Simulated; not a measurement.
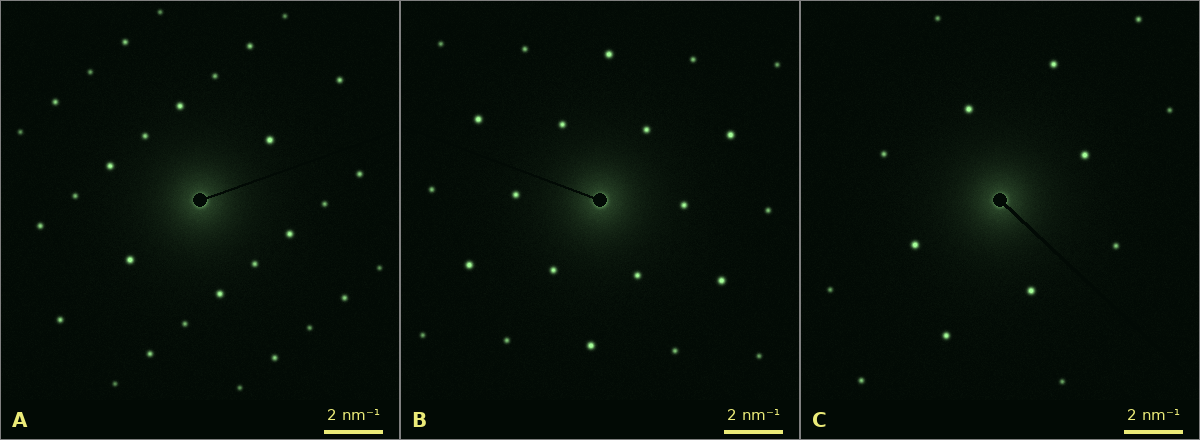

Kinematic zone-axis patterns, calculated for 300 keV electrons with B = 0.5 Å².

All three come from Yb, space group P6_3/mmc (No. 194), a = 3.92 Å, c = 6.21 Å (hexagonal axes). Structure: the end point of a relaxation at fixed volume with DFT HSE06, scalar-relativistic, plane waves, PAW; the starting structure was generated, so it need not be a known form of this composition.

```
Yb
1.0
     3.91563    0.00000    0.00000
    -1.95782    3.39104    0.00000
     0.00000    0.00000    6.20733
Yb
2
Direct
  0.33333 0.66667 0.75000
  0.66667 0.33333 0.25000
```

> Assign the zone axes [001], [100], [211] to A, B and C.

A is [100]: rectangular net of 0 0 1 (itself extinct) at d = 6.21 Å and 0 1 0 at d = 3.39 Å, at 90.0°. B is [001]: hexagonal net of 1 -1 0 at d = 3.39 Å and 1 0 0 at d = 3.39 Å, at 60.0°. C is [211]: centred rectangular net of 0 1 -1 at d = 2.98 Å and -1 1 1 at d = 2.98 Å, at 81.1°.

The HSE06 fixed-volume relaxation behind this (2 atoms in its input) took 70 s of wall time on 4 threads (processor not recorded). The program was a development build.
